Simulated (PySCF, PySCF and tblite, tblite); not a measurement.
# C4H8AlClS: a path driven as pyramidal inversion, and NMR exchange

Aim: the barrier and rate of pyramidal inversion in C4H8AlClS (`C#[C][Al@H-]([Cl])[S+](C)C`), and what it does to NMR lines.

Programs: PySCF 2.14.0 with density-fitted response routines of our own, and tblite 0.8.0. All values are computed, except where a source is named. Atoms count from 0 throughout.

## 1. The molecule as given

15 atoms, charge 0, multiplicity 1; geometry from: force field or distance geometry start.

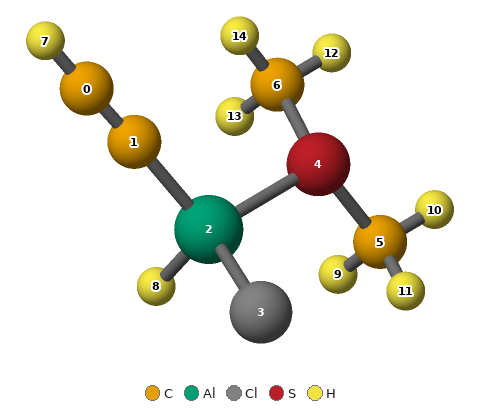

The starting geometry (carbon amber, aluminium teal, chlorine grey, sulfur red, hydrogen yellow), atoms numbered.

## 2. GFN2-xTB relaxation, start minimum

The job: settings as JSON, then the geometry in Å.

```
{"job": {"xc": "GFN2-xTB", "basis": "xTB", "kind": "relax"}, "charge": 0, "multiplicity": 1}
C      3.417500     0.929200    -0.873500
C      2.541300     0.207200    -0.463200
Al     1.163300    -0.971400     0.223300
Cl     1.384800    -2.972100    -0.673000
S     -0.840600    -0.139800    -0.331100
C     -2.124300    -1.076200     0.461000
C     -0.936300     1.568600     0.156500
H      4.172600     1.577500    -1.236600
H      1.264400    -1.068000     1.811200
H     -1.997100    -1.013100     1.568600
H     -3.113400    -0.666600     0.179900
H     -2.059900    -2.139500     0.146700
H     -1.934200     1.977500    -0.108200
H     -0.797500     1.639100     1.256300
H     -0.145000     2.155500    -0.348200
```

On the command line:

```sh
OMP_NUM_THREADS=1 python ens_run.py task.json out
```

One launch serves the whole session.

Output:

```text
step      E/eV     max force
  0    -584.52621    3.724
  1    -584.87831    2.768
  2    -585.09232    4.871
  3    -585.12881    4.120
  4    -585.25109    1.071
  5    -585.27758    0.415
  6    -585.30339    0.789
  7    -585.31829    0.488
  8    -585.32677    0.243
  9    -585.33516    0.257
 10    -585.34316    0.326
 11    -585.34981    0.247
 12    -585.35586    0.285
 13    -585.36420    0.340
 14    -585.37613    0.460
 15    -585.39045    0.442
 16    -585.40264    0.253
 17    -585.40996    0.185
 18    -585.41429    0.211
 19    -585.41866    0.226
 20    -585.42412    0.199
 21    -585.42931    0.167
 22    -585.43350    0.154
 23    -585.43758    0.156
 24    -585.44191    0.162
 25    -585.44643    0.157
 26    -585.45085    0.156
 27    -585.45419    0.136
 28    -585.45675    0.123
 29    -585.45935    0.132
 30    -585.46236    0.162
 31    -585.46557    0.170
 32    -585.46843    0.124
 33    -585.47090    0.148
 34    -585.47339    0.160
 35    -585.47607    0.133
 36    -585.47873    0.138
 37    -585.48113    0.142
 38    -585.48347    0.194
 39    -585.48598    0.191
 40    -585.48844    0.132
 41    -585.49020    0.095
 42    -585.49113    0.069
 43    -585.49178    0.069
 44    -585.49266    0.093
 45    -585.49399    0.135
 46    -585.49569    0.139
 47    -585.49726    0.096
 48    -585.49834    0.077
 49    -585.49902    0.076
 50    -585.49964    0.093
 51    -585.50033    0.101
 52    -585.50139    0.105
 53    -585.50289    0.104
 54    -585.50458    0.091
 55    -585.50585    0.060
 56    -585.50658    0.057
 57    -585.50714    0.064
 58    -585.50784    0.078
 59    -585.50856    0.081
 60    -585.50909    0.061
 61    -585.50952    0.049
 62    -585.51008    0.073
 63    -585.51091    0.087
 64    -585.51188    0.096
 65    -585.51263    0.077
 66    -585.51309    0.079
 67    -585.51343    0.112
 68    -585.51386    0.099
 69    -585.51460    0.074
 70    -585.51513    0.060
 71    -585.51535    0.034
 72    -585.51550    0.035
 73    -585.51566    0.037
 74    -585.51583    0.047
 75    -585.51602    0.046
 76    -585.51621    0.031
 77    -585.51639    0.040
 78    -585.51660    0.040
 79    -585.51678    0.030
 80    -585.51689    0.021
 81    -585.51694    0.018
 82    -585.51697    0.016
 83    -585.51703    0.020
 84    -585.51712    0.026
 85    -585.51725    0.026
 86    -585.51736    0.021
 87    -585.51743    0.020
 88    -585.51748    0.023
 89    -585.51754    0.020
 90    -585.51759    0.015
 91    -585.51763    0.013
 92    -585.51766    0.016
 93    -585.51769    0.017
 94    -585.51773    0.013
 95    -585.51775    0.008
 96    -585.51776    0.009
 97    -585.51777    0.010
 98    -585.51779    0.012
 99    -585.51781    0.014
100    -585.51783    0.012
101    -585.51785    0.009
102    -585.51786    0.007
103    -585.51787    0.006
104    -585.51787    0.005
105    -585.51788    0.004
106    -585.51788    0.004
107    -585.51788    0.005
108    -585.51789    0.006
109    -585.51790    0.008
110    -585.51791    0.009
111    -585.51792    0.012
112    -585.51795    0.012
113    -585.51797    0.013
114    -585.51799    0.008
115    -585.51800    0.007
116    -585.51801    0.007
117    -585.51803    0.012
118    -585.51805    0.014
119    -585.51807    0.011
120    -585.51809    0.008
121    -585.51810    0.007
122    -585.51810    0.008
123    -585.51811    0.009
124    -585.51812    0.006
125    -585.51812    0.003
126    -585.51813    0.002
```

Hardware: 1 thread of Arm Neoverse V2, shared host.

Relaxing gained 0.992 eV and moved the atoms by 0.41 Å on average (rms).

## 3. Relaxed scan, inversion

The job: settings as JSON, then the geometry in Å.

```
{"job": {"xc": "GFN2-xTB", "basis": "xTB", "coordinate": [["t", [6, 2, 5, 4], 0.3333333333333333], ["t", [2, 5, 6, 4], 0.3333333333333333], ["t", [5, 6, 2, 4], 0.3333333333333333]], "kind": "drive"}, "charge": 0, "multiplicity": 1}
C      3.185900     1.069287    -0.869226
C      2.401176     0.271784    -0.405876
Al     1.209826    -1.054864     0.396134
Cl     1.204108    -3.014888    -0.157067
S     -0.852868    -0.159997    -0.734455
C     -2.021276    -1.041936     0.335361
C     -0.749468     1.417052     0.148889
H      3.863747     1.769478    -1.275181
H      0.659658    -0.760252     1.823183
H     -1.564660    -1.239622     1.305367
H     -2.919773    -0.442381     0.444507
H     -2.257812    -1.978610    -0.159942
H     -1.745032     1.842264     0.231489
H     -0.304583     1.264566     1.130411
H     -0.113357     2.066109    -0.443873
```

Output:

```text
point  coordinate     E/eV
  0     40.000     -585.38461
  1     26.200     -585.24277
  2     13.200     -585.15721
  3     -0.000     -585.12986
  4    -13.100     -585.15683
  5    -26.300     -585.24288
  6    -38.900     -585.36062
  7    -49.000     -585.38855
```

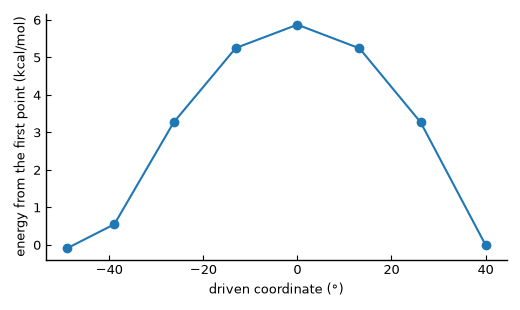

Energy along the scan.

## 4. Nudged elastic band, leg 1

The job, as its differences from that of step 3:

```diff
@@ -1,2 +1,2 @@
-{"job": {"xc": "GFN2-xTB", "basis": "xTB", "coordinate": [["t", [6, 2, 5, 4], 0.3333333333333333], ["t", [2, 5, 6, 4], 0.3333333333333333], ["t", [5, 6, 2, 4], 0.3333333333333333]], "kind": "drive"}, "charge": 0, "multiplicity": 1}
+{"job": {"xc": "GFN2-xTB", "basis": "xTB", "kind": "neb"}, "charge": 0, "multiplicity": 1}
 C      3.185900     1.069287    -0.869226
```

Output:

```text
image   E - E0 / eV
  0       0.0000
  1       0.1465
  2       0.3787
  3       0.2155
  4       0.1172
  5       0.0789
  6       0.0466
```

Hardware: 1 thread of Arm Neoverse V2, shared host.

The run did not converge, so its numbers are no properties of the molecule.

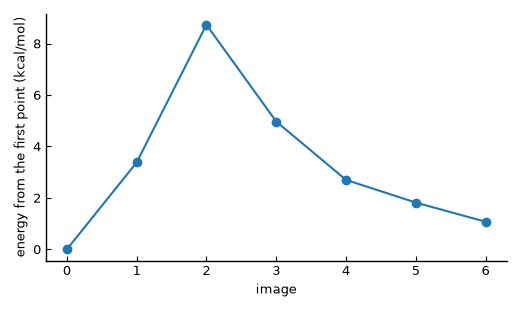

Energy along the band.

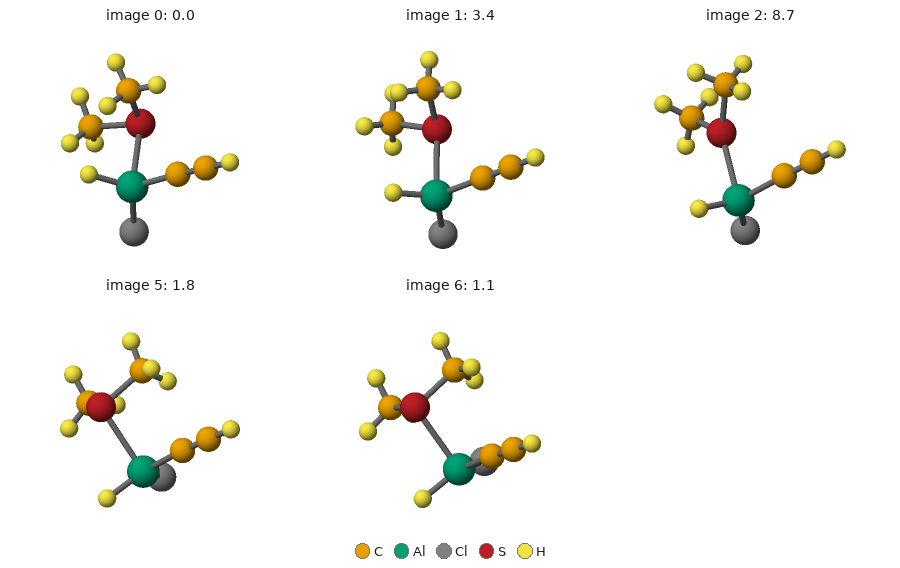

Images along the band, with energies in kcal/mol.

## 5. Saddle search, leg 1

The job: settings as JSON, then the geometry in Å.

```
{"job": {"xc": "GFN2-xTB", "basis": "xTB", "kind": "saddle"}, "charge": 0, "multiplicity": 1}
C      3.050708     1.106991    -1.225709
C      2.517653     0.164320    -0.683334
Al     1.722703    -1.353139     0.262922
Cl     1.228295    -3.112079    -0.638419
S     -0.529254    -0.283638     0.249938
C     -2.233664    -0.926854     0.233369
C     -0.835065     1.507744     0.255040
H      3.512631     1.929827    -1.699668
H      1.849779    -1.397267     1.797691
H     -2.750719    -0.589639     1.125645
H     -2.738342    -0.578637    -0.661803
H     -2.155551    -2.008369     0.226048
H     -1.406280     1.771992    -0.628900
H     -1.371114     1.783403     1.157518
H      0.138222     1.985345     0.229661
```

Output:

```text
step      E/eV     max force
  0    -585.12986   0.0258
  1    -585.13262   0.0315
  2    -585.13443   0.0689
  3    -585.13360   0.0094
  4    -585.13457   0.0185
  5    -585.13554   0.0156
  6    -585.13685   0.0156
  7    -585.13808   0.0283
  8    -585.13934   0.0233
  9    -585.14091   0.0502
 10    -585.14006   0.0058
 11    -585.14100   0.0099
 12    -585.14195   0.0140
 13    -585.14293   0.0148
 14    -585.14392   0.0148
 15    -585.14491   0.0162
 16    -585.14587   0.0094
 17    -585.14697   0.0271
 18    -585.14637   0.0041
 19    -585.14698   0.0097
 20    -585.14748   0.0137
 21    -585.14784   0.0097
 22    -585.14800   0.0337
 23    -585.14797   0.0030
lowest wavenumbers (cm-1): -117.4 40.0 58.1 68.0 84.6 111.3
```

Point group C1; 1 imaginary mode, 117i cm⁻¹, carried by S4, C5. It was not shown to link both ends.

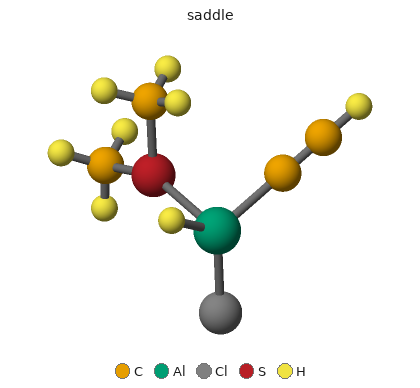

The saddle point.

## 6. Saddle search, leg 1

The job: settings as JSON, then the geometry in Å.

```
{"job": {"xc": "GFN2-xTB", "basis": "xTB", "kind": "saddle"}, "charge": 0, "multiplicity": 1}
C      3.045171     1.098579    -1.210602
C      2.500347     0.169289    -0.656363
Al     1.704792    -1.346320     0.292525
Cl     1.215475    -3.091174    -0.637874
S     -0.532483    -0.269119     0.102898
C     -2.223620    -0.932743     0.227393
C     -0.832555     1.516781     0.241194
H      3.516289     1.910865    -1.692832
H      1.833438    -1.404355     1.823876
H     -2.692046    -0.599149     1.147846
H     -2.789003    -0.603353    -0.638676
H     -2.125322    -2.012874     0.223504
H     -1.416178     1.835066    -0.617114
H     -1.349900     1.743019     1.168184
H      0.145595     1.985488     0.226041
```

Output:

```text
step      E/eV     max force
  0    -585.13944   0.0691
  1    -585.13263   0.0890
  2    -585.13268   0.1662
  3    -585.13244   0.0525
  4    -585.13386   0.0369
  5    -585.13526   0.0342
  6    -585.13703   0.0209
  7    -585.13854   0.0443
  8    -585.13772   0.0051
  9    -585.13861   0.0132
 10    -585.13952   0.0132
 11    -585.14046   0.0083
 12    -585.14175   0.0221
 13    -585.14310   0.0245
 14    -585.14447   0.0294
 15    -585.14580   0.0278
 16    -585.14723   0.0301
 17    -585.14779   0.0720
 18    -585.14768   0.0067
 19    -585.14798   0.0257
 20    -585.14785   0.0037
lowest wavenumbers (cm-1): -117.6 37.3 57.8 67.3 83.8 110.9
```

Point group C1; 1 imaginary mode, 118i cm⁻¹, carried by S4, C5. It was not shown to link both ends.

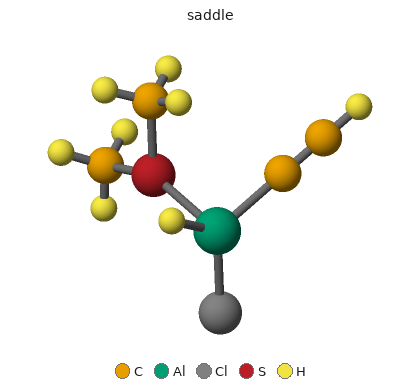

The saddle point.

## 7. Shieldings, start: PBE0/pcSseg-1

The job: settings as JSON, then the geometry in Å.

```
{"job": {"kind": "nmr", "xc": "PBE0", "basis": "pcSseg-1", "pop": false}, "charge": 0, "multiplicity": 1}
C      3.185900     1.069287    -0.869226
C      2.401176     0.271784    -0.405876
Al     1.209826    -1.054864     0.396134
Cl     1.204108    -3.014888    -0.157067
S     -0.852868    -0.159997    -0.734455
C     -2.021276    -1.041936     0.335361
C     -0.749468     1.417052     0.148889
H      3.863747     1.769478    -1.275181
H      0.659658    -0.760252     1.823183
H     -1.564660    -1.239622     1.305367
H     -2.919773    -0.442381     0.444507
H     -2.257812    -1.978610    -0.159942
H     -1.745032     1.842264     0.231489
H     -0.304583     1.264566     1.130411
H     -0.113357     2.066109    -0.443873
```

Output:

```text
coarse grid: 14176 points
cycle   1  E = -1257.3175051141  dE =  4.801e-01  |g| = 4.603e-01  |ddm| = 3.518e+00
cycle   2  E = -1257.3126792469  dE =  4.826e-03  |g| = 4.897e-01  |ddm| = 1.115e+00
cycle   3  E = -1257.3708855627  dE = -5.821e-02  |g| = 1.431e-01  |ddm| = 5.330e-01
cycle   4  E = -1257.3755827740  dE = -4.697e-03  |g| = 4.612e-02  |ddm| = 1.193e-01
cycle   5  E = -1257.3761155170  dE = -5.327e-04  |g| = 8.608e-03  |ddm| = 4.518e-02
cycle   6  E = -1257.3761346430  dE = -1.913e-05  |g| = 2.472e-03  |ddm| = 1.228e-02
cycle   7  E = -1257.3761359893  dE = -1.346e-06  |g| = 6.482e-04  |ddm| = 2.703e-03
final grid: 123192 points
cycle   8  E = -1257.4198389424  dE = -3.056e-05  |g| = 7.983e-03  |ddm| = 2.916e-02
cycle   9  E = -1257.4198334044  dE =  5.538e-06  |g| = 9.130e-03  |ddm| = 1.371e-02
cycle  10  E = -1257.4198536688  dE = -2.026e-05  |g| = 6.760e-04  |ddm| = 7.657e-03
cycle  11  E = -1257.4198537798  dE = -1.110e-07  |g| = 1.464e-04  |ddm| = 9.307e-04
cycle  12  E = -1257.4198537848  dE = -5.005e-09  |g| = 6.111e-05  |ddm| = 1.934e-04
cycle  13  E = -1257.4198537854  dE = -6.662e-10  |g| = 3.621e-05  |ddm| = 6.741e-05
cycle  14  E = -1257.4198537858  dE = -3.311e-10  |g| = 5.754e-06  |ddm| = 2.758e-05
converged SCF energy = -1257.4198537858

GIAO shielding tensors (ppm)
atom      isotropic    diamagn.    paramagn.     s11        s22        s33       span
  0 C       84.860     261.641    -176.781     -4.507     -1.162    260.250    264.757
  1 C       86.788     255.000    -168.212    -14.727    -11.139    286.230    300.957
  2 Al     427.151     795.581    -368.430    400.618    408.708    472.127     71.509
  3 Cl     977.546    1149.016    -171.470    886.186    997.711   1048.740    162.554
  4 S      601.429    1059.679    -458.250    462.800    607.221    734.265    271.466
  5 C      162.183     252.832     -90.650    146.306    152.769    187.473     41.167
  6 C      163.190     254.063     -90.873    143.565    160.044    185.963     42.398
  7 H       30.134      33.428      -3.294     24.482     24.825     41.094     16.612
  8 H       27.868      30.454      -2.586     24.923     26.904     31.779      6.856
  9 H       29.065      30.808      -1.743     23.926     28.826     34.442     10.516
 10 H       29.875      29.864       0.011     24.426     27.133     38.066     13.639
 11 H       29.450      29.796      -0.346     24.450     26.518     37.382     12.932
 12 H       29.925      30.791      -0.865     24.449     27.274     38.053     13.604
 13 H       29.167      31.996      -2.829     24.461     28.477     34.562     10.101
 14 H       29.337      31.692      -2.355     24.019     26.889     37.102     13.083
```

Run time: 21 s. Hardware: 1 thread of Arm Neoverse V2, shared host; peak memory 0.83 GiB.

Key values: HOMO -7.75 eV, LUMO -0.27 eV; dipole 4.78 D.

## 8. Shieldings, saddle of leg 1: PBE0/pcSseg-1

The job: settings as JSON, then the geometry in Å.

```
{"job": {"kind": "nmr", "xc": "PBE0", "basis": "pcSseg-1", "pop": false}, "charge": 0, "multiplicity": 1}
C      2.781071     1.073478    -1.589066
C      2.380079     0.214134    -0.836121
Al     1.782093    -1.153573     0.430375
Cl     1.734358    -3.131363    -0.027654
S     -0.616449    -0.533231     0.201066
C     -2.401921    -0.818455    -0.069967
C     -0.607847     1.232648     0.590685
H      3.130966     1.821812    -2.246397
H      1.781173    -0.756446     1.921604
H     -2.943781    -0.575495     0.838323
H     -2.738372    -0.206573    -0.900659
H     -2.514357    -1.870260    -0.306413
H     -0.995896     1.792960    -0.254648
H     -1.202480     1.414359     1.480957
H      0.431362     1.496007     0.767917
```

Output:

```text
coarse grid: 14176 points
cycle   1  E = -1257.2966474485  dE =  4.753e-01  |g| = 4.505e-01  |ddm| = 3.508e+00
cycle   2  E = -1257.2942511996  dE =  2.396e-03  |g| = 4.720e-01  |ddm| = 1.066e+00
cycle   3  E = -1257.3480988947  dE = -5.385e-02  |g| = 1.403e-01  |ddm| = 4.996e-01
cycle   4  E = -1257.3525547801  dE = -4.456e-03  |g| = 4.775e-02  |ddm| = 1.170e-01
cycle   5  E = -1257.3531245586  dE = -5.698e-04  |g| = 9.385e-03  |ddm| = 4.645e-02
cycle   6  E = -1257.3531483455  dE = -2.379e-05  |g| = 2.588e-03  |ddm| = 1.308e-02
cycle   7  E = -1257.3531498095  dE = -1.464e-06  |g| = 6.764e-04  |ddm| = 2.690e-03
final grid: 123192 points
cycle   8  E = -1257.3964774637  dE = -2.872e-05  |g| = 8.072e-03  |ddm| = 2.488e-02
cycle   9  E = -1257.3964712728  dE =  6.191e-06  |g| = 9.303e-03  |ddm| = 1.358e-02
cycle  10  E = -1257.3964924176  dE = -2.114e-05  |g| = 9.559e-04  |ddm| = 7.823e-03
cycle  11  E = -1257.3964925933  dE = -1.757e-07  |g| = 5.417e-04  |ddm| = 1.218e-03
cycle  12  E = -1257.3964926653  dE = -7.203e-08  |g| = 1.060e-04  |ddm| = 3.962e-04
cycle  13  E = -1257.3964926682  dE = -2.837e-09  |g| = 1.847e-05  |ddm| = 1.001e-04
cycle  14  E = -1257.3964926682  dE = -8.708e-11  |g| = 5.575e-06  |ddm| = 2.376e-05
converged SCF energy = -1257.3964926682

GIAO shielding tensors (ppm)
atom      isotropic    diamagn.    paramagn.     s11        s22        s33       span
  0 C       85.556     261.926    -176.370     -2.423      2.817    256.274    258.697
  1 C       85.253     255.709    -170.455    -17.227    -11.971    284.959    302.186
  2 Al     426.342     795.598    -369.257    392.181    424.151    462.692     70.511
  3 Cl     975.570    1148.794    -173.223    894.623    997.737   1034.351    139.728
  4 S      612.073    1062.155    -450.082    464.440    550.903    820.878    356.438
  5 C      161.439     250.401     -88.962    144.869    151.631    187.818     42.949
  6 C      164.948     253.988     -89.040    148.331    161.005    185.508     37.177
  7 H       30.057      33.668      -3.611     24.499     24.988     40.684     16.186
  8 H       27.292      29.193      -1.901     23.620     25.990     32.265      8.644
  9 H       29.242      29.677      -0.435     23.791     26.793     37.143     13.353
 10 H       29.198      30.395      -1.198     23.658     26.999     36.936     13.278
 11 H       29.146      29.667      -0.521     23.586     26.839     37.012     13.425
 12 H       29.519      32.596      -3.077     24.978     26.705     36.875     11.897
 13 H       29.657      31.634      -1.977     24.280     27.134     37.558     13.278
 14 H       28.974      32.549      -3.575     22.944     28.092     35.886     12.942
```

It took 21 s on 1 thread of Arm Neoverse V2, shared host; peak memory 0.87 GiB.

This run: HOMO -7.28 eV, LUMO -1.06 eV; dipole 5.49 D.

## 9. Shieldings, end: PBE0/pcSseg-1

The job: settings as JSON, then the geometry in Å.

```
{"job": {"kind": "nmr", "xc": "PBE0", "basis": "pcSseg-1", "pop": false}, "charge": 0, "multiplicity": 1}
C      3.231739     1.293972    -0.458840
C      2.453969     0.380110    -0.295862
Al     1.258075    -1.153747    -0.090737
Cl     0.231618    -1.808534    -1.738682
S     -0.471711     0.176523     1.161505
C     -1.858501    -0.990901     1.061749
C     -0.903261     1.299678    -0.194184
H      3.908365     2.094101    -0.587540
H      1.415442    -2.193500     1.040591
H     -2.773813    -0.472848     1.332215
H     -1.926393    -1.404622     0.059330
H     -1.654854    -1.782766     1.776204
H     -0.936644     0.754987    -1.134841
H     -1.861508     1.761930     0.022709
H     -0.123418     2.053898    -0.233829
```

Output:

```text
coarse grid: 14176 points
cycle   1  E = -1257.3208356472  dE =  4.594e-01  |g| = 4.578e-01  |ddm| = 3.516e+00
cycle   2  E = -1257.3169088762  dE =  3.927e-03  |g| = 4.829e-01  |ddm| = 1.071e+00
cycle   3  E = -1257.3731908199  dE = -5.628e-02  |g| = 1.449e-01  |ddm| = 5.113e-01
cycle   4  E = -1257.3780428295  dE = -4.852e-03  |g| = 4.539e-02  |ddm| = 1.189e-01
cycle   5  E = -1257.3785560534  dE = -5.132e-04  |g| = 9.421e-03  |ddm| = 4.619e-02
cycle   6  E = -1257.3785797240  dE = -2.367e-05  |g| = 2.466e-03  |ddm| = 1.317e-02
cycle   7  E = -1257.3785810383  dE = -1.314e-06  |g| = 7.068e-04  |ddm| = 2.509e-03
final grid: 123192 points
cycle   8  E = -1257.4225255744  dE = -3.080e-05  |g| = 8.140e-03  |ddm| = 2.985e-02
cycle   9  E = -1257.4225197301  dE =  5.844e-06  |g| = 9.321e-03  |ddm| = 1.399e-02
cycle  10  E = -1257.4225408827  dE = -2.115e-05  |g| = 8.007e-04  |ddm| = 7.938e-03
cycle  11  E = -1257.4225410074  dE = -1.248e-07  |g| = 4.177e-04  |ddm| = 1.081e-03
cycle  12  E = -1257.4225410478  dE = -4.036e-08  |g| = 1.303e-04  |ddm| = 3.381e-04
cycle  13  E = -1257.4225410521  dE = -4.263e-09  |g| = 2.280e-05  |ddm| = 1.145e-04
cycle  14  E = -1257.4225410522  dE = -1.371e-10  |g| = 4.797e-06  |ddm| = 2.733e-05
converged SCF energy = -1257.4225410522

GIAO shielding tensors (ppm)
atom      isotropic    diamagn.    paramagn.     s11        s22        s33       span
  0 C       84.097     261.830    -177.733     -7.630     -0.740    260.660    268.290
  1 C       88.010     255.376    -167.366    -12.979     -9.573    286.582    299.561
  2 Al     439.693     795.670    -355.978    398.004    443.326    477.748     79.744
  3 Cl    1001.460    1150.040    -148.581    936.917    998.528   1068.933    132.016
  4 S      592.744    1059.888    -467.144    461.534    595.741    720.955    259.422
  5 C      164.981     252.826     -87.845    148.586    158.253    188.104     39.518
  6 C      165.438     254.007     -88.568    147.242    161.991    187.081     39.840
  7 H       30.101      33.562      -3.462     24.386     24.790     41.127     16.742
  8 H       27.527      28.971      -1.444     24.108     25.035     33.439      9.331
  9 H       29.683      29.580       0.103     24.192     26.884     37.974     13.781
 10 H       29.212      31.127      -1.915     22.744     30.456     34.434     11.690
 11 H       29.699      29.856      -0.157     24.863     26.070     38.163     13.301
 12 H       29.019      32.308      -3.288     23.118     29.959     33.980     10.862
 13 H       29.785      30.767      -0.983     24.344     27.029     37.981     13.637
 14 H       29.251      31.834      -2.583     23.822     26.963     36.967     13.145
```

It took 21 s on 1 thread of Arm Neoverse V2, shared host; peak memory 0.87 GiB.

Key values: HOMO -7.72 eV, LUMO -0.10 eV; dipole 4.26 D.

[end of part 1 of 2]
